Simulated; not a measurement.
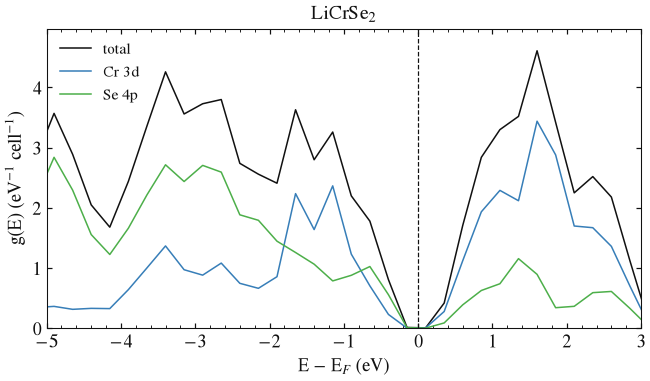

Density of states. Energies are counted from the Fermi level. The partial curves are projected on Löwdin-orthogonalised atomic shells.

The material is LiCrSe₂, space group P1, 4 atoms in the cell, a cell with substituted atoms.

Level of theory: DFT with PBE, PAW plane waves, spin-orbit coupling, 6×6×3 k mesh, 420 eV cutoff, Fermi-Dirac smearing of 0.1 eV.

> Where is the centre of the Cr 3d band?

Over the range shown, the centre of the Cr 3d weight lies 0.2 eV below the Fermi level, and about 45 % of the shell is filled.

The run is magnetic, with a net spin moment of 3.0 μB a cell, so time reversal doesn't pair the spinor levels. The structure was built from a prototype or by substitution, so it need not be a known phase. The atoms aren't at rest in this cell (largest force 0.4 eV/Å), so the relaxed material can differ.

Run time: the run behind this (4 atoms in its input) took 94 s (wall time) on 2 threads (processor not recorded). The program was a development build.
